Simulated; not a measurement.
## Nudged elastic band of C₂H₇InO (part 2 of 2)

C₂H₇InO; UHF/def2-SVP. The run did not end well. It belongs to a series of runs on one base structure; here: band between the two ends.

Geometry of the input (Å):
```
In -0.1297  -0.8514  -0.3913
H  0.6144  -1.5190  -1.8089
O  0.4358  1.0099  0.0402
C  1.3295  1.8750  -0.5514
H  1.7246  1.5099  -1.5106
C  -1.5705  -1.6399  1.0260
H  2.1935  2.0635  0.0975
H  0.8616  2.8468  -0.7500
H  -1.0894  -1.7896  1.9943
H  -1.9935  -2.5885  0.6949
H  -2.3764  -0.9167  1.1595
```

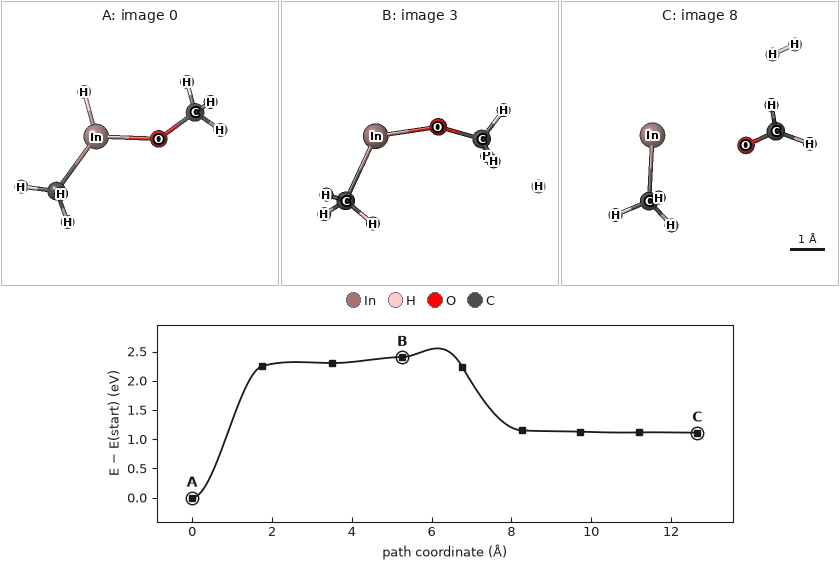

*Images of the last band (counted from 0; ball-and-stick, seen at a tilt) above the energy along the path; the line is a cubic interpolation that uses the forces.*

The highest image is number 3, 2.406 eV above the start and 1.294 eV above the end (the climbing image); the end lies 1.112 eV above the start. The path is 12.66 Å long. The band had not converged after 60 iterations.

```
Unfinished report: {"positions_ang":[[-1.7623450880002982,-0.08372294279239217,-0.4211460277708025],[3.589082142805193,-0.43958122991135445,-2.7899835362209435],[-0.2950666981943777,1.2751139756821415,-0.358490790055167],[1.0479163723966385,1.4874468211257448,-0.5471677370175613],[1.5414245364192036,0.6895650922750268,-1.1216163440096207],[-1.7381584120355915,-1.5644891076872276,1.2804622393639717],[1.5848904000961757,1.5647926147845375,0.4076111487495966],[1.2305429302686839,2.42134690947649,-1.092594334473451],[-0.7252693381703046,-1.582210123106386,1.6824288144659187],[-2.0322144603273826,-2.5494046085195574,0.9218266102929974],[-2.440802385257937,-1.2188593813270219,2.0387699566750634]],"unchecked":["starts","cluster_reference","orbital_swaps","neighbouring_geometries","increment"],"mean_field":{"relativity":"none","state":{"energy":{"ev":-9351.192083386193,"hartree":-343.64997059879363},"converged":true,"gradient_ev":0.00002350633888018539,"stability":{"kind":"minimum","curvature_ev":5.378155556117259},"curvature_floor_ev":0.00030000000000000003,"spin_squared":1.0316707021670943},"others":[],"fillings":{"estimated":0,"unestimated":0,"tried":0,"untried":0,"excluded_magnetic_sites":0},"n_dropped_functions":0,"n_trapped_functions":0,"passes":{"evaluations":3,"products":36},"factors":{"origin":"Cholesky decomposition","count":1217,"bound_ev":0.00048231414903367176},"gradient_stop_ev":0.00009,"reference_kind":"stationary","symmetry":{"irreps":["A"],"axes":[[0.9904677310035648,0.09371230595835266,0.1009538387215567],[-0.08664382230744895,0.9936145149672633,-0.07227062821316396],[-0.10708184671831725,0.0628346986810493,0.9922627065173097]],"occupied":[{"A":24},{"A":24}]},"held":{"pivots":1217,"left_out":0,"joined":0},"density_repulsion":{"missed_ev":0.000010667261933278198,"excess_ev":0.0,"most_excess_ev":0.0001296,"are_drawn_again":false,"n_first_factors":1217,"energy_change_ev":0.0,"n_dropped_ends":0}},"factors":{"origin":"Cholesky decomposition","count":1217,"bound_ev":0.00048231414903367176},"n_frozen":0,"n_occupied":[24,24],"n_virtual":[79,79],"reference":{"ev":-9351.192083386193,"hartree":-343.64997059879363},"total":{"ev":-9351.192083386193,"hartree":-343.64997059879363},"forces_ev_per_angstrom":[[0.006147410781876077,0.008779522288849331,0.01385372606951864],[0.012836430275570678,-0.007636080586309345,-0.010674826419138193],[-0.011078547829200803,-0.008401762724973345,-0.03865629457256263],[0.02423993910533075,-0.0015589074693521422,0.016182595324887084],[-0.030563815531805837,0.003247229517596531,0.017946390738864067],[0.0059411724113786115,0.0012118739008651054,-0.010150403926482756],[0.004050526082142673,0.00021880972397768833,-0.0030825716262339754],[-0.00942379147887769,0.00571366569621461,0.007838100142180724],[-0.0011809394293262488,0.0013219809279791223,0.0025027257331134184],[-0.0020388711380502954,0.000856134278633511,0.002251391386240826],[0.0010704867526632848,-0.0037524655522375772,0.001989167147825986]],"charge_distribution":{"dipole_moment_e_ang":[-0.18575144435118116,-0.3852839226066903,-0.02476401227055373],"mulliken_charges_e":[0.7533686180894179,-0.00022878821559535467,-0.8447882237932447,0.3115002420326709,-0.033482949234237,-0.36539125177739695,-0.014195272039577489,-0.008792928047478998,0.06888680987594509,0.06652831961979722,0.0665954234896986],"lowdin_charges_e":[0.346926894604497,0.0015909619392840968,-0.24285239212538912,0.10321222426063592,-0.0457191242323578,-0.09309291652020235,-0.04158172338915156,-0.04091732373210566,0.006118341299891306,0.001120311290508269,0.005194746604333167]},"n_threads":2,"memory_gib":2.556818182580173,"seconds":{"hamiltonian":1.534919581,"orbitals":0.0,"second_order":0.0,"solver_start":0.0,"cycles":0.0,"cycle":0.0,"perturbative":0.0,"full_ci_increment":0.0,"forces":0.0}}
this run last wrote the band of iteration 60 to [file]
Error: NEB band did not converge after 60 iterations: max|band force component| = 5.23e-1 eV/Å (threshold 5.0e-2); raise `neb.max_iterations` in a new run, which can start from the last band evaluated (`neb.initial_path`, with `crystal.atoms` and `neb.final_atoms` set to its first and last images), add images, or start from endpoints closer to local minima. Where this run's directory can be resumed (`checkpoint.write`), a resume goes on for up to `neb.max_iterations` more; to start a new run from the last band, take its images' positions from the `neb_iteration` event of iteration 60 (`data.images[].positions_ang`), in the event stream of the run that computed that iteration (not this run's, if it was resumed behind it). With `checkpoint.write`, `steps/00-neb/state/checkpoint.json` in the run directory holds the last saved band, under `neb.evaluated.images[].positions_ang` (a band under a hybrid functional on support functions is neither saved nor resumed: `neb.initial_path` says where its path is): check the last entry of `neb.iterations` there, which is earlier than 60 if that iteration was not saved or its write failed. If the band's step has no `state` directory and holds `state.next`, a write was cut short, and the file is under `state.next` instead (behind a loss of power it can be under `state.prev`)
this run wrote the band of iteration 60 to [file] as well, whether or not its events were kept: a new run's `neb.initial_path` can list its `images[].positions_ang`
a run's events are kept only if it was started with --events-out <file>, and are in that file
```

The last band as extended XYZ (Å, eV, eV/Å):
```
11
Properties=species:S:1:pos:R:3:forces:R:3 image=0 energy=-9353.59844
In   -0.1297   -0.8514   -0.3913   -0.0109  -0.0193   0.0201
H     0.6144   -1.5190   -1.8089    0.0020   0.0046  -0.0036
O     0.4358    1.0099    0.0402    0.0202   0.0099  -0.0128
C     1.3295    1.8750   -0.5514   -0.0292   0.0118   0.0014
H     1.7246    1.5099   -1.5106    0.0040  -0.0040   0.0011
C    -1.5705   -1.6399    1.0260   -0.0071   0.0009  -0.0075
H     2.1935    2.0635    0.0975    0.0054   0.0002   0.0033
H     0.8616    2.8468   -0.7500    0.0071  -0.0111   0.0011
H    -1.0894   -1.7896    1.9943    0.0044   0.0032  -0.0085
H    -1.9935   -2.5885    0.6949    0.0060   0.0111  -0.0010
H    -2.3764   -0.9167    1.1595   -0.0021  -0.0072   0.0062
11
Properties=species:S:1:pos:R:3:forces:R:3 image=1 energy=-9351.34736
In   -0.5956   -0.7294   -0.4791    0.0902  -0.0817  -0.0282
H     1.8757   -1.1038   -2.5780   -0.1303  -0.0210   0.0639
O     0.3992    0.9087    0.0925   -0.0079   0.0254   0.0128
C     1.2732    1.7638   -0.5362    0.0079   0.0224  -0.0013
H     1.7544    1.3235   -1.4215    0.0031   0.0146   0.0034
C    -1.7626   -1.6260    1.2015    0.0176  -0.0077  -0.0186
H     2.0789    2.0640    0.1432    0.0025   0.0147   0.0060
H     0.7753    2.6824   -0.8713    0.0067   0.0218   0.0050
H    -1.0418   -1.8487    1.9894   -0.0075  -0.0129   0.0085
H    -2.2703   -2.5361    0.8892   -0.0029  -0.0059  -0.0018
H    -2.4863   -0.8984    1.5705    0.0205   0.0303  -0.0496
11
Properties=species:S:1:pos:R:3:forces:R:3 image=2 energy=-9351.29601
In   -1.3641   -0.1199   -0.2891    0.0037   0.0021   0.0054
H     3.0926   -0.9443   -3.0306    0.0045  -0.0081  -0.0060
O     0.4228    0.7138    0.0715   -0.0062  -0.0004  -0.0064
C     1.2269    1.6337   -0.5599    0.0023  -0.0013   0.0027
H     1.7517    1.2093   -1.4264    0.0007   0.0016   0.0010
C    -1.8939   -1.5838    1.3135    0.0047   0.0053   0.0058
H     1.9967    2.0026    0.1269    0.0022   0.0060   0.0009
H     0.6776    2.5140   -0.9229   -0.0049   0.0021   0.0033
H    -0.9976   -1.7277    1.9169   -0.0008  -0.0017  -0.0029
H    -2.2167   -2.5270    0.8750   -0.0017  -0.0036  -0.0013
H    -2.6960   -1.1708    1.9252   -0.0045  -0.0020  -0.0025
11
Properties=species:S:1:pos:R:3:forces:R:3 image=3 energy=-9351.19208
In   -1.7623   -0.0837   -0.4211    0.0061   0.0088   0.0139
H     3.5891   -0.4396   -2.7900    0.0128  -0.0076  -0.0107
O    -0.2951    1.2751   -0.3585   -0.0111  -0.0084  -0.0387
C     1.0479    1.4874   -0.5472    0.0242  -0.0016   0.0162
H     1.5414    0.6896   -1.1216   -0.0306   0.0032   0.0179
C    -1.7382   -1.5645    1.2805    0.0059   0.0012  -0.0101
H     1.5849    1.5648    0.4076    0.0041   0.0002  -0.0031
H     1.2305    2.4213   -1.0926   -0.0094   0.0057   0.0078
H    -0.7253   -1.5822    1.6824   -0.0012   0.0013   0.0025
H    -2.0322   -2.5494    0.9218   -0.0020   0.0009   0.0023
H    -2.4408   -1.2189    2.0388    0.0011  -0.0038   0.0020
11
Properties=species:S:1:pos:R:3:forces:R:3 image=4 energy=-9351.36004
In   -1.7512   -0.1036   -0.4453    0.0100  -0.0261  -0.0264
H     2.9102   -0.0491   -2.2386   -0.8862   0.4417   0.7192
O    -0.3372    1.3334   -0.3073   -0.0567   0.0485   0.0411
C     0.9516    1.6260   -0.4160   -0.1250   0.1773   0.1283
H     2.3523    0.2619   -1.7762    1.0514  -0.5820  -0.8674
C    -1.7343   -1.5882    1.2536    0.0060  -0.0019   0.0052
H     1.5814    1.5001    0.4648   -0.0024  -0.0755   0.0402
H     1.2178    2.4447   -1.0829   -0.0076   0.0080  -0.0423
H    -0.7225   -1.6095    1.6569    0.0052   0.0026   0.0022
H    -2.0279   -2.5672    0.8797    0.0037  -0.0016   0.0046
H    -2.4402   -1.2486    2.0113    0.0015   0.0090  -0.0047
11
Properties=species:S:1:pos:R:3:forces:R:3 image=5 energy=-9352.44839
In   -1.9945   -0.8110   -0.8769   -0.0413  -0.0406  -0.0451
H     2.9911    0.2739   -2.3196    0.0162  -0.0042  -0.0083
O     0.0742    1.0434   -0.1130    0.3581   0.3995   0.0283
C     0.8509    1.9375   -0.1958   -0.2903  -0.4831   0.0515
H     2.4758   -0.1689   -2.0101    0.0023  -0.0070  -0.0070
C    -1.7414   -1.6383    1.2249    0.1018  -0.1074  -0.1471
H     1.7887    1.9358    0.3776   -0.0106   0.0531  -0.0155
H     0.6793    2.8000   -0.8518   -0.0234   0.0602  -0.0055
H    -0.7178   -1.5400    1.5998   -0.0020   0.0583  -0.0036
H    -1.9979   -2.7040    1.2424   -0.0346  -0.0021   0.0105
H    -2.4085   -1.1283    1.9225   -0.0762   0.0732   0.1419
11
Properties=species:S:1:pos:R:3:forces:R:3 image=6 energy=-9352.46964
In   -1.7641   -1.2395   -1.0259    0.0021  -0.0108   0.0109
H     2.3218    0.1168   -2.4711   -0.0086  -0.0062  -0.0074
O    -0.2555    1.2415   -0.4497   -0.0079   0.0114  -0.0014
C     0.6776    1.8849   -0.1142   -0.0227  -0.0121  -0.0236
H     2.9638    0.0647   -2.0935    0.0204  -0.0011  -0.0035
C    -1.5770   -1.5691    1.2200   -0.0007  -0.0088  -0.0090
H     1.4920    1.4632    0.4914    0.0056   0.0003   0.0054
H     0.7811    2.9427   -0.3965    0.0067   0.0036   0.0351
H    -0.5448   -1.4449    1.5670    0.0047   0.0077  -0.0089
H    -1.8926   -2.5864    1.4804   -0.0018   0.0059   0.0137
H    -2.2022   -0.8738    1.7922    0.0022   0.0100  -0.0112
11
Properties=species:S:1:pos:R:3:forces:R:3 image=7 energy=-9352.48178
In   -1.3353   -1.6575   -0.9529    0.0055   0.0005  -0.0091
H     2.3964    0.2080   -2.6258    0.0024  -0.0010   0.0006
O     0.0488    0.8791   -0.3899   -0.0203  -0.2454  -0.0764
C     0.7078    1.7845   -0.0165   -0.0930   0.0477   0.1186
H     3.0921    0.4665   -2.7112    0.0022  -0.0005  -0.0035
C    -1.6896   -1.5468    1.2915   -0.0465  -0.0099   0.0376
H     1.7315    1.6536    0.3601    0.0321  -0.0087  -0.0402
H     0.3116    2.8055   -0.0146    0.0669   0.1971   0.0099
H    -0.7467   -1.5441    1.8506    0.0047   0.0059  -0.0082
H    -2.2754   -2.4078    1.6370    0.0236   0.0238  -0.0124
H    -2.2410   -0.6410    1.5717    0.0225  -0.0096  -0.0169
11
Properties=species:S:1:pos:R:3:forces:R:3 image=8 energy=-9352.48608
In   -1.1536   -1.6121   -0.8048    0.0015  -0.0027  -0.0030
H     2.5226    0.3282   -2.9465    0.0026   0.0010  -0.0012
O     0.5797    0.5183    0.1458    0.0005  -0.0068   0.0020
C     0.8130    1.6751    0.0754    0.0057   0.0298  -0.0057
H     3.0650    0.8051   -3.1384   -0.0024  -0.0006   0.0007
C    -1.8332   -1.5608    1.3617   -0.0002   0.0037  -0.0037
H     1.6849    2.1220    0.5745   -0.0137  -0.0113  -0.0065
H     0.1748    2.3684   -0.4921    0.0066  -0.0142   0.0119
H    -0.9857   -1.6829    2.0451    0.0024  -0.0030   0.0028
H    -2.5552   -2.3567    1.5765    0.0016   0.0029   0.0010
H    -2.3124   -0.6046    1.6030   -0.0046   0.0014   0.0018
```

Outcome:

| quantity | value |
| --- | --- |
| outcome | not converged |
| highest image above the start (band not converged) | 2.406 eV |
| highest image above the end | 1.294 eV |
| hardware | 2 threads of Arm Neoverse V2, 24 GiB of memory available, shared host |
| wall time | 14 min (CPU time 27 min) |
| peak memory | 0.34 GiB |

What went wrong:

The run did not converge: “NEB band did not converge after 60 iterations: max|band force component| = 5.23e-1 eV/Å (threshold 5.0e-2); raise `neb.max_iterations` in a new run, which can start from the last band evaluated (`neb.initial_path`, with `crystal.atoms` and `neb.final_atoms` set to its first and last images), add images, or start from endpoints closer to local minima …” Its last values aren't those of a finished run.
